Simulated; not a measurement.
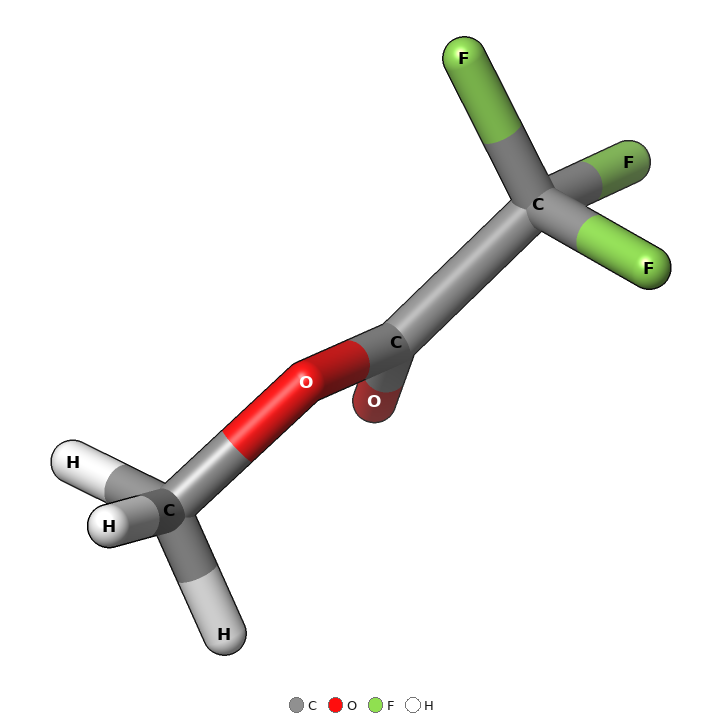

The structure as it stands in the input.

Input file:

```yaml
crystal:
  periodic: [false, false, false]
  atoms:
    - {symbol: C, position_ang: [0.994055, -1.392848, 0.802134]}
    - {symbol: O, position_ang: [0.055790, -0.320525, 0.679851]}
    - {symbol: C, position_ang: [-0.023929, 0.224849, -0.519189]}
    - {symbol: O, position_ang: [0.595752, -0.081656, -1.491504]}
    - {symbol: C, position_ang: [-1.068113, 1.363225, -0.502161]}
    - {symbol: F, position_ang: [-0.715900, 2.305407, 0.373316]}
    - {symbol: F, position_ang: [-1.166383, 1.915262, -1.698335]}
    - {symbol: F, position_ang: [-2.265686, 0.894076, -0.150630]}
    - {symbol: H, position_ang: [0.928728, -1.722941, 1.835196]}
    - {symbol: H, position_ang: [1.999531, -1.039961, 0.571855]}
    - {symbol: H, position_ang: [0.731455, -2.201787, 0.120165]}
basis:
  gaussian: {orbitals: "6-31G*"}
hamiltonian: {xc: {name: BLYP}}
md: {timestep: 0.5 fs, n_steps: 20, ensemble: nvt_langevin, temperature: 300, initial_velocities: maxwell_boltzmann, friction: 0.01, seed: 895}
```

Command:

```sh
dft run in.yaml --threads 2 --pin off --events-out ev --progress --plain --max-ram 22528MiB --backend cpu
```

What the program printed (its end):

```
mean field -15401.44363146 eV, -565.9926139829 hartree, gradient 2.7e-5 eV, S^2 0.000000; 1 other end points of the search recorded, 0 dependent functions left out
the calculation of the forces begins
reference -15401.44385000 eV, -565.9926220140 hartree; 32, 32 occupied and 94, 94 virtual orbitals, 1275 factors
md step    20: t =    10.00 fs  T =   231.7 K  F+E_penalty+E_count = -15401.44363146 eV  E_kin = 0.329496 eV  (33 SCF iters)
Total energy: -15401.44385000 eV, -565.9926220140 hartree
Atom 0 at     1.018201    -1.461769     0.806953 Å, force    -0.879621     1.542560    -1.192197 eV/Å
Atom 1 at     0.055691    -0.285842     0.711033 Å, force     0.893846    -0.487029     0.031477 eV/Å
Atom 2 at    -0.046690     0.253440    -0.530955 Å, force     1.208337    -1.172697    -1.098884 eV/Å
Atom 3 at     0.550636    -0.096320    -1.566673 Å, force    -0.763628     0.407151     1.656151 eV/Å
Atom 4 at    -1.073262     1.382544    -0.514374 Å, force    -0.199922    -0.104338     0.946318 eV/Å
Atom 5 at    -0.688805     2.334894     0.416380 Å, force    -0.453884    -0.280018    -0.595856 eV/Å
Atom 6 at    -1.147612     1.921441    -1.732524 Å, force    -0.330653     0.500604    -0.203283 eV/Å
Atom 7 at    -2.306562     0.870427    -0.144413 Å, force     0.486437     0.531212    -0.224817 eV/Å
Atom 8 at     0.814777    -1.937301     1.734519 Å, force    -0.177828    -0.309601     1.131027 eV/Å
Atom 9 at     2.048612    -1.141412     0.667287 Å, force     0.285125     0.318538     0.227852 eV/Å
Atom 10 at     0.745549    -2.070214    -0.028089 Å, force    -0.068210    -0.946382    -0.677791 eV/Å
Dipole moment:     0.222283    -0.382217     0.357119 e Å
```

The calculation finished and met its thresholds.

Run time: the run behind this (11 atoms in its input) needed 41 s (wall time) on 2 threads of AMD EPYC 7R13. The host was shared, and the program was a development build.
